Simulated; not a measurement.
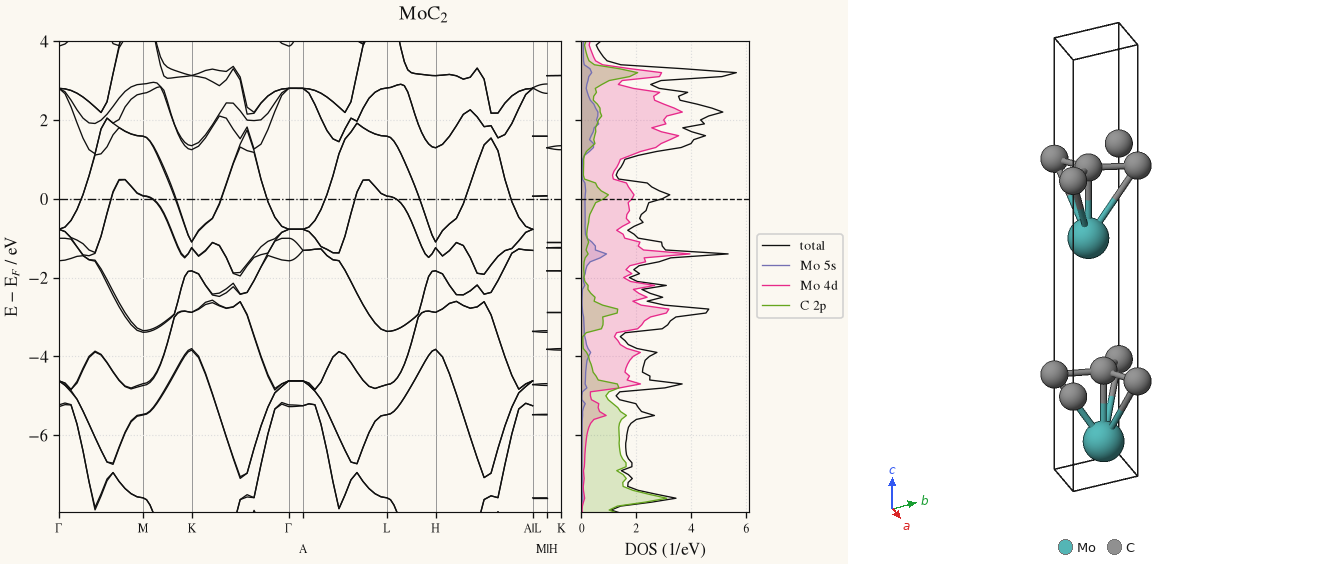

Band structure and density of states, beside the structure. Energies are counted from the Fermi level. The partial curves are projected on Löwdin-orthogonalised atomic shells.

The material is MoC₂, space group P6_3mc (No. 186), 6 atoms in the cell.

Level of theory: DFT PBE, scalar-relativistic, plane waves, PAW, no spin polarisation, 18×18×4 k mesh, 420 eV cutoff.

> Metal, semiconductor or insulator?

A metal: 4 bands cross the Fermi level along this path.

> What is the density of states at the Fermi level?

The density of states at the Fermi level is about 2.8 per eV and cell (mean within 0.25 eV), or 0.46 per atom.

The structure is an invented one, so it need not be a known or stable phase.

The PBE single point behind this (6 atoms in its input) took 2.1 min (wall time) on one thread of Arm Neoverse V2, with a peak memory of 0.54 GiB. The host was shared, so the time is rough. The program was a development build.
